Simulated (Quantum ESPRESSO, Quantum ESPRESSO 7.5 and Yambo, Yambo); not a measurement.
# SnS2 (2H monolayer): G0W0 with and without spin-orbit coupling

Wanted: the effect of spin-orbit coupling on the quasiparticle gap of SnS2 (2H monolayer).

Program: Quantum ESPRESSO 7.5 and Yambo 5.3.0. Level of theory: PBE and many-body steps on it, plane waves. Results are calculated unless marked as measured.

## (1) Set-up

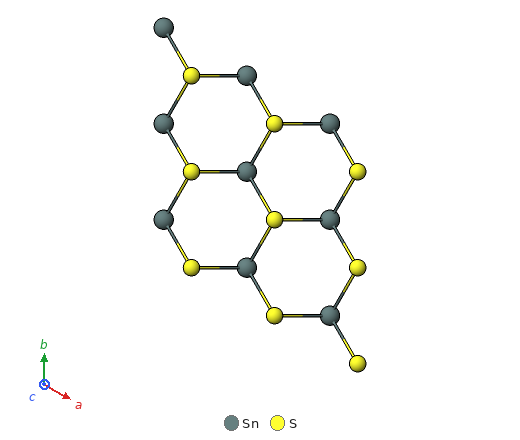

The starting structure, seen from above (tin teal, sulfur yellow). 3×3×1 cells are drawn.

The cell holds 3 atoms: 1 Sn and 2 S. Cell: a = 3.617 Å, b = 3.617 Å, c = 15.000 Å, α = 90.0°, β = 90.0°, γ = 120.0°. Vacuum lies along c.

The structure was relaxed with PBE. The runs that relaxed it are not among those shown.

## (2) Empty states on the mesh, 9×9×1 mesh, 72 bands

This step: Quantum ESPRESSO 7.5; DFT, PBE, plane waves, norm-conserving pseudopotentials.

The sums over transitions need many empty states on a uniform mesh; this step solves for them.

Contents of pw.in:

```
&control
  calculation = 'nscf'
  prefix = 'x'
  outdir = 'o'
  pseudo_dir = 'pseudo'
/
&system
  ibrav = 0
  nat = 3
  ntyp = 2
  ecutwfc = 84.0
  nbnd = 72
  force_symmorphic = .true.
/
&electrons
  conv_thr = 1e-9
  electron_maxstep = 80
  diago_full_acc = .true.
  diago_thr_init = 5e-6
/
ATOMIC_SPECIES
  Sn 118.71 Sn.upf
  S 32.06 S.upf
CELL_PARAMETERS angstrom
  3.6174317291 -0.0000000003 0.0000000000
  -1.8087158643 3.1327877740 0.0000000000
  0.0000000000 0.0000000000 15.0000000000
ATOMIC_POSITIONS crystal
  Sn 0.3333333333 0.6666666667 0.5000000000
  S 0.6666666667 0.3333333333 0.6078441703
  S 0.6666666667 0.3333333333 0.3921558297
K_POINTS automatic
  9 9 1 0 0 0
```

Started as:

```
$ OMP_NUM_THREADS=1 mpirun -n 4 pw.x -nk 4 -in pw.in > pw.out
```

The program printed:

```text
Program PWSCF v.7.5 starts

     This program is part of the open-source Quantum ESPRESSO suite
     for quantum simulation of materials; please cite
         "P. Giannozzi et al., J. Phys.:Condens. Matter 21 395502 (2009);
         "P. Giannozzi et al., J. Phys.:Condens. Matter 29 465901 (2017);
         "P. Giannozzi et al., J. Chem. Phys. 152 154105 (2020);
     in publications or presentations arising from this work. More details at

     Atomic positions and unit cell read from directory:
     o/x.save/

     Message from routine setup:
[...]
k = 0.0000 0.2566 0.0000 ( 14899 PWs)   bands (ev):

[...]
22.2408  22.3459  22.7474  23.2887  23.3104  23.7590  23.9127  24.2984
    24.4527  24.7524  24.9146  25.1186  25.6946  26.0418  26.1088  26.5056

          k = 0.0000 0.3849 0.0000 ( 14905 PWs)   bands (ev):

     [... further k-points ...]

     highest occupied, lowest unoccupied level (ev):    -0.7377    0.1047

     XML data file, pseudopotentials, collected wavefunctions

=------------------------------------------------------------------------------=
   JOB DONE.
=------------------------------------------------------------------------------=
```

Elapsed: 27 s, on 4 MPI ranks of Arm Neoverse V2, shared host; peak memory 0.72 GiB.

Numbers from this step:

```yaml
gap: 0.8424 eV
k_of_the_valence_top: 0, 0, 0
k_of_the_conduction_bottom: 0, 0.4444, 0
least_direct_gap: 1.096 eV
k_points_computed: 12
lowest_point_of_the_top_converged_band_above_the_valence_top: 26.43 eV
```

On this mesh the gap is 0.842 eV.

The density comes from a self-consistent run that is not shown.

## (3) Conversion and set-up

This step: Yambo 5.3.0; conversion and set-up on PBE, plane waves, norm-conserving pseudopotentials.

The states are converted to the many-body program's format and the q mesh is built.

Started as:

```
$ (cd o/x.save; p2y > p2y.log; mv SAVE ../..); yambo > setup.log
```

The program printed:

```text
 Yambo, version 5.3.0

 [02] CORE Variables Setup
 =========================

  [02.01] Unit cells
  ==================

  Cell kind             :  HCP
  Atoms in the cell     :  Sn  S
  number of Sn atoms    :  1
  number of S  atoms    :  2

  List of atomic masses
  Mass of Sn    :  118.7100
  Mass of S     :  32.06000

  List of atomic coordinates    : [cc]
  Sn1       : -0.26843E-10   3.9467       14.173      order 1
  S1       :   3.41798   1.97337  17.22989  order 2
  S2       :   3.41798   1.97337  11.11601  order 3

[...]
K/Q-points units:
 rlu = crystal or reduced units; cc = cartesian coordinates; iku = interal k-units

 Q [ 1]         [rlu]:  0.000000  0.000000  0.000000
 Q [ 2]         [rlu]: -0.11910E-16  0.11111       0.0000
 Q [ 3]         [rlu]: -0.23819E-16  0.22222       0.0000
[...]
Q [ 8]         [rlu]:  0.111111  0.333333  0.000000
 Q [ 9]         [rlu]:  0.111111  0.444444  0.000000
 Q [10]         [rlu]:  0.222222  0.222222  0.000000
 Q [11]         [rlu]:  0.222222  0.333333  0.000000
 Q [12]         [rlu]:  0.333333  0.333333  0.000000

  [03.01] X indexes
  =================

   [03.01.01] Sigma indexes
   ========================

 [06] Game Over & Game summary
```

## (4) Scalar-relativistic

G0W0 replaces the xc potential by the self-energy, built once from these orbitals. Only a window of levels is corrected, while the sums run over the empty bands that the input names.

This step: G0W0 on PBE, plane waves, norm-conserving pseudopotentials.

Contents of gw1.in:

```
HF_and_locXC
gw0
dyson
ppa
em1d
rim_cut
rim_w
RandQpts= 3000000
RandGvec= 100 RL
CUTGeo= "slab z"
RandGvecW= 9 RL
EXXRLvcs= 84 Ry
VXCRLvcs= 336 Ry
Chimod= "HARTREE"
% BndsRnXp
 1 | 72 |
%
NGsBlkXp= 5.5 Ry
% LongDrXp
 1 | 1 | 0 |
%
% GbndRnge
 1 | 72 |
%
DysSolver= "n"
ExtendOut
PPAPntXp= 27.21138 eV
% QPkrange
 1 | 1 | 16 | 19 |
 5 | 5 | 16 | 19 |
%
```

Started as:

```
$ OMP_NUM_THREADS=1 mpirun -n 4 yambo -F gw1.in -J gw1 -C gw1 > gw1.log
```

The program printed:

```text
 Yambo, version 5.3.0

 [02] CORE Variables Setup
 =========================

  [... cell, symmetries and grids as in the set-up ...]

  [02.05] Energies & Occupations
  ==============================

  [X] === General ===
  [X] Electronic Temperature                        :  0.000000  0.000000 [eV K]
  [X] Bosonic    Temperature                        :  0.000000  0.000000 [eV K]
  [X] Finite Temperature mode                       : no
  [X] El. density                                   :  0.20001E+24 [cm-3]
  [X] Fermi Level                                   : -0.737716 [eV]

  [X] === Gaps and Widths ===
  [X] Conduction Band Min                           :  0.842408 [eV]
  [X] Valence Band Max                              :  0.000000 [eV]
  [X] Filled Bands                                  :  17
  [X] Empty Bands                                   :   18   72
  [X] Direct Gap                                    :  1.095928 [eV]
  [X] Direct Gap localized at k                     :  1
  [X] Indirect Gap                                  :  0.842408 [eV]
  [X] Indirect Gap between kpts                     :   1   5
  [X] Last valence band width                       :  0.567337 [eV]
  [X] 1st conduction band width                     :  1.221909 [eV]

 [03] Transferred momenta grid and indexing
 ==========================================

 IBZ Q-points                                      :  12
 BZ  Q-points                                      :   81

 K/Q-points units:
 rlu = crystal or reduced units; cc = cartesian coordinates; iku = interal k-units

 Q [ 1]         [rlu]:  0.000000  0.000000  0.000000
 Q [ 2]         [rlu]: -0.11910E-16  0.11111       0.0000
 Q [ 3]         [rlu]: -0.23819E-16  0.22222       0.0000
 Q [ 4]         [rlu]: -0.35729E-16  0.33333       0.0000
 Q [ 5]         [rlu]: -0.47638E-16  0.44444       0.0000
 Q [ 6]         [rlu]:  0.111111  0.111111  0.000000
 Q [ 7]         [rlu]:  0.111111  0.222222  0.000000
 Q [ 8]         [rlu]:  0.111111  0.333333  0.000000
 Q [ 9]         [rlu]:  0.111111  0.444444  0.000000
 Q [10]         [rlu]:  0.222222  0.222222  0.000000
 Q [11]         [rlu]:  0.222222  0.333333  0.000000
 Q [12]         [rlu]:  0.333333  0.333333  0.000000

 [04] Coloumb potential Random Integration (RIM)
 ===============================================

 Performing RIM of v_slab

  [04.01] RIM initialization
  ==========================

  * Diagonal components only detected *

  8 x (sBL volume)        :  0.021356 [a.u.]
  sBZ random points       :  3000000
  Points outside the sBZ  :  24000829
  RL volume               :  0.216232 [a.u.]
  Integrated volume       :  0.216225 [a.u.]

  [04.02] RIM integrals
  =====================

  Gamma point sphere radius             :  0.027689 [a.u.]
  Points outside the sphere             :  2398884
  [Int_sBZ(q=0) 1/q^2]*(Vol_sBZ)^(-1/3) =:  7.189894
                                 should be <:  7.795600

  Summary of Coulomb integrals for non-metallic bands |Q|[au] RIM/Bare

  Q [1] 0.100000E-4 0.922302 * Q [2] 0.117925 0.880382
  Q [6] 0.204253 0.978840 * Q [3] 0.235851 0.992525
  Q [7] 0.312001 1.005955 * Q [4] 0.353776 1.007887
  Q [10] 0.408506 1.008101 * Q [8] 0.425186 1.007978
  Q [5] 0.471702 1.007313 * Q [11] 0.514025 1.006530
  Q [9] 0.540402 1.006088 * Q [12] 0.612759 1.004918
  Non-periodic chartesian directions : none
  Optical renormalization            :  28.34589 [au]
  Polarizability dimension           : length

 [05] Coloumb potential CutOffslab
 =================================

 Cut directionsZ
 Slab Cutoff:Z
 Symmetry test passed : yes

 [06] Dipoles
 ============

  [06.01] Setup: observables and procedures
  =========================================

  [WARNING] [x,Vnl] slows the Dipoles computation. To neglect it rename the ns.kb_pp file

 [07] Dynamic Dielectric Matrix (PPA)
 ====================================

 [WR./gw1//ndb.pp]---------------------------------------------------------------
[...]
BZ energy Double Grid                            : no
  BZ energy DbGd points                            : 0
  BZ Q point size factor                           : -1.000000
  X Optical Averaged directions                    : none

 [08] Local Exchange-Correlation + Non-Local Fock
 ================================================

 [VXC] Plane waves :  119265
 [EXS] Plane waves :  14891

 QP @ state[ 1 ] K range:  1  1
 QP @ state[ 1 ] b range:  16  19
 QP @ state[ 2 ] K range:   5   5
 QP @ state[ 2 ] b range:  16  19

 [xc] Functional : Perdew, Burke & Ernzerhof(X)+Perdew, Burke & Ernzerhof(C)
 [xc] LIBXC used to calculate xc functional
  PP Number of Atomic Species                      :  2
  NLCC RL compoments                               :  119265
  PP Number of Atomic Species                      :  2
  NLCC RL compoments                               :  119265

 [xc] E_xc :  -22.32112 [Ha]
      E_xc :  -44.64225 [Ry]

  Local XC kind (lXC) : Perdew, Burke & Ernzerhof(X)+Perdew, Burke & Ernzerhof(C)
  Non-Local XC kind (nlXC) : Hartree-Fock

  Corrections @ K [1] :  [eV]
 <16|nlXC|16> = -15.81373  0.79460E-18 <16|lXC|16> = -13.46171  0.18882E-15
 <17|nlXC|17> = -15.81373 -0.63995E-17 <17|lXC|17> = -13.46171  0.000000
 <18|nlXC|18> = -9.362359 -0.18063E-17 <18|lXC|18> = -12.47901 -0.18882E-15
 <19|nlXC|19> = -6.292566 -0.12025E-17 <19|lXC|19> = -10.61529  0.56645E-15

  Corrections @ K [5] :  [eV]
 <16|nlXC|16> = -15.82727 -0.35208E-18 <16|lXC|16> = -13.23730  0.28323E-15
 <17|nlXC|17> = -15.94104 -0.41542E-17 <17|lXC|17> = -12.90223 -0.94408E-16
 <18|nlXC|18> = -9.278149 -0.12338E-17 <18|lXC|18> = -12.56234  0.23602E-16
 <19|nlXC|19> = -6.659942 -0.13984E-17 <19|lXC|19> = -10.67679 -0.94408E-16

 [09] Dyson equation: Newton solver
 ==================================

  [09.01] RIM-W interpolation
  ===========================

  [WARNING] RIM-W works only for 2D semiconductors with slab cutoff
  Found compatible q grid: 2D
  q_min[ 1 ]:  0.11111      0.83188E-12   0.0000     [rlu]
   0.111111  0.055556  0.000000 [iku]
  q_min[ 2 ]:  0.11910E-16  0.11111       0.0000     [rlu]
   0.10640E-10  0.11111       0.0000     [iku]
  G-vectors :   9
  G-vectors loaded:   61
  Number of interpolated frequencies:  2

  Evaluating coefficients q = 0
  Evaluating coefficients q = 0

  [09.02] RIM-W integrals
  =======================

  8 x (sBL volume)        :  0.021356 [a.u.]
  sBZ random points       :  3000000
  Points outside the sBZ  :  24000829
  RL volume               :  0.216232 [a.u.]
  Integrated volume       :  0.216225 [a.u.]

  [09.03] RIM integrals
  =====================

  Comparison between head Wc = W - v averages: < Wc > [au] RIM-W/RIM

   < -Wc [Q = 1] > 0.202394E-1 0.219159E-4 * < -Wc [Q = 2] > 0.004831 0.004735
   < -Wc [Q = 3] > 0.001112 0.001098 * < -Wc [Q = 4] > 0.413132E-3 0.409351E-3
   < -Wc [Q = 5] > 0.194940E-3 0.193640E-3 * < -Wc [Q = 6] > 0.001553 0.001533
   < -Wc [Q = 7] > 0.571414E-3 0.566454E-3 * < -Wc [Q = 8] > 0.260069E-3 0.258541E-3
   < -Wc [Q = 9] > 0.136706E-3 0.136092E-3 * < -Wc [Q = 10] > 0.291796E-3 0.290323E-3
   < -Wc [Q = 11] > 0.159898E-3 0.159355E-3 * < -Wc [Q = 12] > 0.998528E-4 0.996197E-4

  Comparison between head Wc = W - v averages: < Wc > [au] RIM-W/RIM

   < -Wc [G = 1,G`=0] > 0.202394E-1 0.219159E-4 * < -Wc [G = 2,G`=0] >-0.886506E-3  0.00000
   < -Wc [G = 3,G`=0] >-0.886506E-3  0.00000 * < -Wc [G = 4,G`=0] >-0.127963E-4  0.00000
   < -Wc [G = 5,G`=0] >-0.127963E-4  0.00000 * < -Wc [G = 6,G`=0] > 0.816784E-4  0.00000
   < -Wc [G = 7,G`=0] > 0.816784E-4  0.00000 * < -Wc [G = 8,G`=0] >-0.957221E-5  0.00000
   < -Wc [G = 9,G`=0] >-0.957221E-5  0.00000

 [10] G0W0 (W PPA)
 =================

 [  GW  ] Bands range     :    1   72
 [GW/PPA] G damping       :  0.100000 [eV]

 QP @ state[ 1 ] K range:  1  1
 QP @ state[ 1 ] b range:  16  19
 QP @ state[ 2 ] K range:   5   5
 QP @ state[ 2 ] b range:  16  19

  Sc/G bands                                       :    1   72
  Sc/G damping                                     :  0.100000 ev
  Sc bands terminator                              : no
  Sx RL components                                 :  14891

  QP @ state[ 1 ] K range                          :  1  1
  QP @ state[ 1 ] b range                          :  16  19
  QP @ state[ 2 ] K range                          :   5   5
  QP @ state[ 2 ] b range                          :  16  19
  GF energies kind                                 : Perdew, Burke & Ernzerhof(X)+Perdew, Burke & Ernzerhof(C)
  GF WF`s kind                                     : Perdew, Burke & Ernzerhof(X)+Perdew, Burke & Ernzerhof(C)
  Xs energies kind                                 : Perdew, Burke & Ernzerhof(X)+Perdew, Burke & Ernzerhof(C)
  Xs WF`s kind                                     : Perdew, Burke & Ernzerhof(X)+Perdew, Burke & Ernzerhof(C)

 [14] Game Over & Game summary
```

This step gave:

```
G0W0 gap on the points computed              : 2.383 eV
starting gap on the mesh                     : 0.8424 eV
k of the valence top                         : 0, 0, 0
k of the conduction bottom                   : 0, 0.4444, 0
least direct G0W0 gap on the computed points : 2.547 eV
Z at the valence top                         : 0.752
Z at the conduction bottom                   : 0.7770
```

The gap on the mesh goes from 0.84 eV to 2.38 eV, a correction of +1.54 eV.

## (5) Empty states on the mesh, 9×9×1 mesh, 144 bands

This step: Quantum ESPRESSO 7.5; DFT, PBE with spin-orbit coupling, plane waves, norm-conserving pseudopotentials.

Edit pw.in of step 2 so:

```diff
@@ -11,4 +11,6 @@
   ecutwfc = 84.0
-  nbnd = 72
+  nbnd = 144
   force_symmorphic = .true.
+  noncolin = .true.
+  lspinorb = .true.
 /
```

Started as:

```
$ OMP_NUM_THREADS=1 mpirun -n 4 pw.x -nk 4 -in pw.in > pw.out
```

The program printed:

```text
[banner, memory and clock lines left out]
Program PWSCF v.7.5 starts

     Atomic positions and unit cell read from directory:
     o/x.save/

     Message from routine setup:
     using ibrav=0 with symmetry is DISCOURAGED, use correct ibrav instead

     G-vector sticks info

     bravais-lattice index     =            0
     lattice parameter (alat)  =       6.8360  a.u.
     unit-cell volume          =    1147.1473 (a.u.)^3
     number of atoms/cell      =            3
     number of atomic types    =            2
     number of electrons       =        34.00
[...]
[... 6 further rows ...]
[...]
k = 0.0000 0.2566 0.0000 ( 14899 PWs)   bands (ev):

  -130.0619-130.0619 -91.1120 -91.1120 -83.5684 -83.5684 -83.5233 -83.5233
[...]
[... 6 further rows ...]
    24.4535  24.4535  24.7534  24.7534  24.9157  24.9157  25.1194  25.1194
    25.6945  25.6945  26.0425  26.0425  26.1100  26.1100  26.5056  26.5056

          k = 0.0000 0.3849 0.0000 ( 14905 PWs)   bands (ev):

     [... further k-points ...]

     highest occupied, lowest unoccupied level (ev):    -0.7010    0.1127

     XML data file, pseudopotentials, collected wavefunctions
```

Wall time 2.7 min (4 MPI ranks); peak memory 1.8 GiB; 11 min of CPU time.

Numbers from this step:

```
gap                                                           : 0.8136 eV
k of the valence top                                          : 0, 0, 0
k of the conduction bottom                                    : 0, 0.4444, 0
least direct gap                                              : 1.067 eV
k points computed                                             : 12
lowest point of the top converged band, above the valence top : 26.41 eV
```

On this mesh the gap is 0.814 eV.

The density comes from a self-consistent run that is not shown, made with spin-orbit coupling and fully relativistic files.

[end of part 1 of 2]

[Paths, hosts, dates, memory and timing lines, banners, echoed tables and standing remarks are left out of the program output.]

[Logs are printed without paths, hosts, clocks, repeated set-up lines and the standing remarks that a program may print on its own settings, such as how far it seeks lower states.]

[Runs of the session that timed out or met a known fault of the program may be left out.]

[Hosts, paths, dates, database ids (printed as entryN), source tags and the programs' standing remarks are cut or masked in the printed files.]
